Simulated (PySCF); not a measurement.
# NMR shielding calculation, with input and output: C7H14S2Si

System: C7H14S2Si.
Method: GIAO CAM-B3LYP/6-31G* NMR shielding, non-relativistic, gas phase (PySCF 2.14.0).

The geometry comes from this level: GFN2-xTB. Figures and captions count atoms from 1; the log counts them from 0 in places.

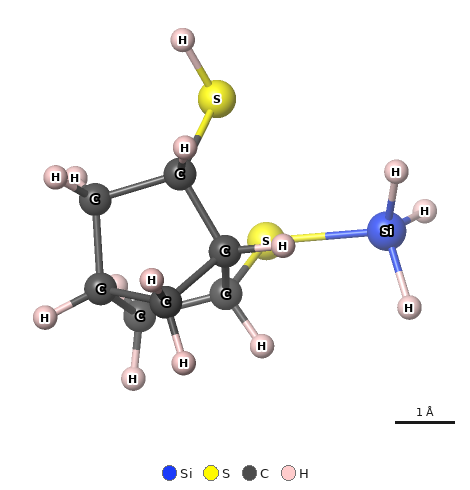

Figure 1. The structure as given in the input (ball-and-stick view, seen at a tilt).

Summary:

| quantity | value |
| --- | --- |
| outcome | converged |
| total energy | −1360.831535 hartree |
| HOMO | −7.36 eV |
| LUMO | 1.58 eV |
| dipole moment | 3.02 D |
| isotropic shielding, Si | 444.1 ppm |
| isotropic shielding, S | 578.2 to 684.3 ppm |
| isotropic shielding, C | 148.2 to 158.1 ppm |
| isotropic shielding, H | 27.4 to 31.0 ppm |
| hardware | 1 CPU thread, shared host |
| wall time | 53 s |
| peak memory | 1 GiB |

Input:
```
{"job": {"xc": "CAM-B3LYP", "basis": "6-31G*", "kind": "nmr", "pop": false}, "charge": 0, "multiplicity": 1}
Si     3.133850     1.144797    -0.970575
S      1.469963     0.103416    -1.823882
C      0.774370    -0.736174    -0.355738
C     -0.378361    -1.684390    -0.735261
C     -1.476883    -1.302144     0.261920
C     -2.064393     0.045703    -0.172097
C     -0.970906     1.046128     0.247314
S     -0.529938     2.260569    -1.055725
C      0.166606     0.146916     0.740593
C     -0.655095    -0.907827     1.493160
H      3.937091     1.493553    -2.126219
H      3.791080     0.197065    -0.073054
H      2.676925     2.306640    -0.218199
H      1.608123    -1.295086     0.077151
H     -0.689256    -1.530304    -1.767503
H     -0.078313    -2.726120    -0.622526
H     -2.224771    -2.079171     0.409128
H     -2.241925     0.079951    -1.246431
H     -3.004845     0.257983     0.338295
H     -1.300286     1.657891     1.090178
H     -1.568054     3.062194    -0.797795
H      0.918504     0.689229     1.314343
H     -0.047781    -1.723159     1.882023
H     -1.257440    -0.487899     2.297200
```

The first line tells a small driver script what to run in PySCF; the rest is the geometry in Å.

Run as:
```bash
OMP_NUM_THREADS=1 python <driver script> task.json out
```

Output:
```
coarse grid: 21160 points
cycle   1  E = -1360.8930398146  dE =  1.709e+00  |g| = 3.965e-01  |ddm| = 4.501e+00
cycle   2  E = -1360.9237282489  dE = -3.069e-02  |g| = 3.014e-01  |ddm| = 1.024e+00
cycle   3  E = -1360.9494307568  dE = -2.570e-02  |g| = 4.063e-02  |ddm| = 4.772e-01
cycle   4  E = -1360.9498959983  dE = -4.652e-04  |g| = 1.526e-02  |ddm| = 7.708e-02
cycle   5  E = -1360.9499578263  dE = -6.183e-05  |g| = 4.971e-03  |ddm| = 2.663e-02
cycle   6  E = -1360.9499641940  dE = -6.368e-06  |g| = 1.100e-03  |ddm| = 7.382e-03
final grid: 189088 points
cycle   7  E = -1360.8315319171  dE = -2.924e-05  |g| = 3.414e-03  |ddm| = 2.126e-02
cycle   8  E = -1360.8315321132  dE = -1.960e-07  |g| = 3.563e-03  |ddm| = 7.794e-03
cycle   9  E = -1360.8315352114  dE = -3.098e-06  |g| = 3.327e-04  |ddm| = 4.042e-03
cycle  10  E = -1360.8315352371  dE = -2.569e-08  |g| = 1.781e-04  |ddm| = 6.554e-04
cycle  11  E = -1360.8315352451  dE = -7.980e-09  |g| = 3.915e-05  |ddm| = 2.492e-04
cycle  12  E = -1360.8315352456  dE = -4.393e-10  |g| = 8.328e-06  |ddm| = 6.291e-05
```

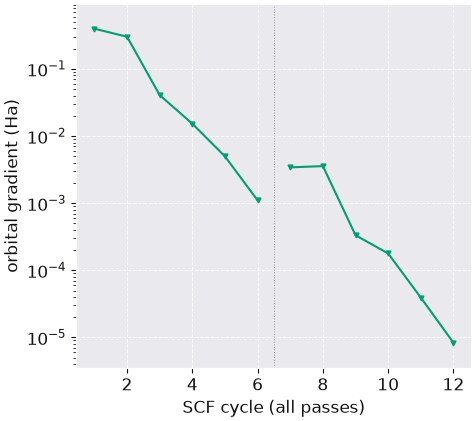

Figure 2. Convergence of the self-consistent field: orbital gradient against the SCF cycle. The dotted line marks the change from a coarse to the final integration grid. The first 6 cycles use a coarse grid, the final grid takes over at cycle 7, and the field converges after 12 cycles in all.

```
converged SCF energy = -1360.8315352456

GIAO shielding tensors (ppm)
atom      isotropic    diamagn.    paramagn.     s11        s22        s33       span
  0 Si     444.110     881.012    -436.902    402.552    438.955    490.824     88.271
  1 S      684.328    1057.733    -373.404    567.428    607.948    877.610    310.182
  2 C      148.193     246.125     -97.933    129.428    148.274    166.875     37.447
  3 C      155.187     247.282     -92.095    140.023    154.721    170.816     30.793
  4 C      158.095     243.617     -85.522    145.350    151.850    177.086     31.735
  5 C      150.777     248.308     -97.531    128.041    155.177    169.112     41.071
  6 C      152.957     244.601     -91.643    131.294    159.933    167.645     36.351
  7 S      578.157    1054.405    -476.248    419.910    539.411    775.150    355.239
  8 C      150.754     242.990     -92.236    136.419    150.145    165.698     29.279
  9 C      155.503     249.986     -94.483    143.714    153.500    169.296     25.582
 10 H       27.942      28.786      -0.845     24.104     25.168     34.553     10.449
 11 H       27.894      30.184      -2.290     24.405     25.803     33.475      9.070
 12 H       27.419      30.001      -2.582     22.706     27.818     31.734      9.027
 13 H       29.145      32.743      -3.598     23.138     29.874     34.424     11.286
 14 H       30.861      31.028      -0.167     27.075     30.240     35.268      8.193
 15 H       30.095      30.623      -0.528     25.348     27.900     37.037     11.688
 16 H       30.288      29.679       0.609     25.869     26.943     38.053     12.183
 17 H       30.617      30.995      -0.378     27.366     29.544     34.942      7.576
 18 H       30.160      30.967      -0.807     25.980     28.026     36.475     10.496
 19 H       29.156      31.817      -2.661     22.876     29.762     34.831     11.955
 20 H       30.893      30.410       0.483     23.027     28.526     41.126     18.099
 21 H       30.119      32.035      -1.916     26.432     28.653     35.272      8.840
 22 H       31.029      31.839      -0.810     26.871     27.809     38.406     11.535
 23 H       31.009      31.777      -0.768     26.905     27.624     38.498     11.593
```

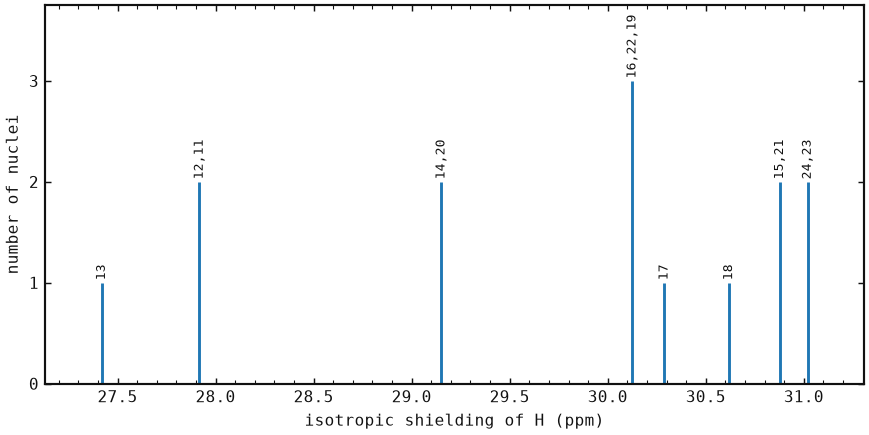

Figure 3. Isotropic shieldings of the hydrogen nuclei in this fixed geometry, labelled by atom number; shielding grows to the right, so chemical shift grows to the left. The least shielded is H13 (27.4 ppm), the most shielded H23 (31.0 ppm).

Hardware: one thread of AMD EPYC 7B13. The machine was shared with other jobs.
